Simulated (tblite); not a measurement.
Frequency calculation, with input and output: C2H3BCuF2 (charge +1)

The run: frequency calculation of C2H3BCuF2, charge +1. Method and program: GFN2-xTB harmonic vibrations, gas phase (tblite 0.8.0).

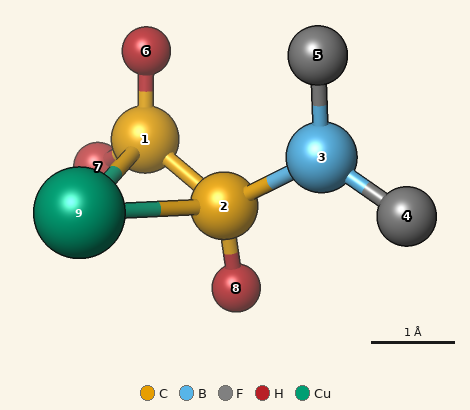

The structure as given in the input (ball-and-stick view, seen at a tilt; atoms are numbered from 1 in the order of the input). Sticks mark near contacts.

Results in brief

| quantity | value |
| --- | --- |
| outcome | converged |
| total energy | −544.4901 eV |
| zero-point energy | 31.8060 kcal/mol |
| hardware | 1 CPU thread, shared host |
| peak memory | 0.47 GiB |

The input
```
{"job": {"kind": "ir", "xc": "GFN2-xTB", "basis": "xTB"}, "charge": 1, "multiplicity": 1}
C     -1.241726     0.489722    -0.048341
C     -0.295390    -0.356737     0.476768
B      1.268105    -0.087811     0.313027
F      2.146757    -1.002031     0.580800
F      1.698044     1.071287    -0.104308
H     -0.932732     1.393363    -0.564145
H     -2.252690     0.149380    -0.245092
H     -0.595562    -1.373574     0.720944
Cu    -1.060179     0.862324     1.981755
```

The first line tells a small driver script what to run in tblite; the rest is the geometry in Å.

Launch command:
```bash
OMP_NUM_THREADS=1 python <driver script> task.json out
```

What the program printed
```
mode    cm-1     km/mol
  1      33.3      0.07
  2      77.3      4.37
  3     169.6      0.81
  4     240.2      1.83
  5     265.7      1.07
  6     389.1     19.21
  7     449.2     22.51
  8     481.1     14.70
  9     661.5     71.60
 10     725.7     14.65
 11     961.7     19.73
 12     981.2     23.78
 13    1036.6     21.54
 14    1207.0     87.36
 15    1241.8    194.83
 16    1347.5     56.57
 17    1390.8    401.31
 18    1513.3     33.79
 19    3006.9      2.35
 20    3015.3     15.90
 21    3053.6      5.01
ZPE 133.076  H(298)-E 154.664  G(298)-E 47.951 kJ/mol  S 357.92 J/(mol K)
```

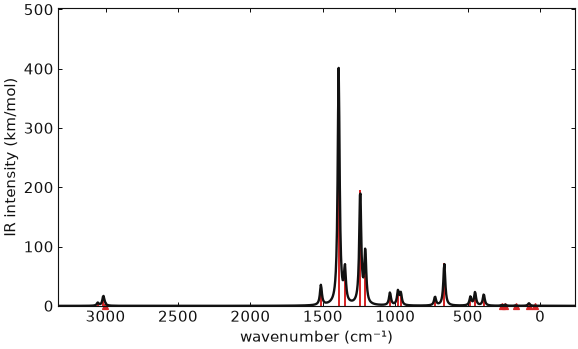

Harmonic infrared spectrum, unscaled: sticks (degenerate modes added up, dark ones marked on the axis) with a Lorentzian envelope of 16 cm⁻¹ full width, scaled to the tallest stick. 21 modes from 33 to 3054 cm⁻¹, none imaginary. The strongest line is at 1391 cm⁻¹ (401 km/mol).

Run time: the GFN2-xTB harmonic vibrations run behind this (9 atoms in its input) took 0.22 s of wall time on one thread of Arm Neoverse V1. The machine was shared with other jobs, which can slow a run.
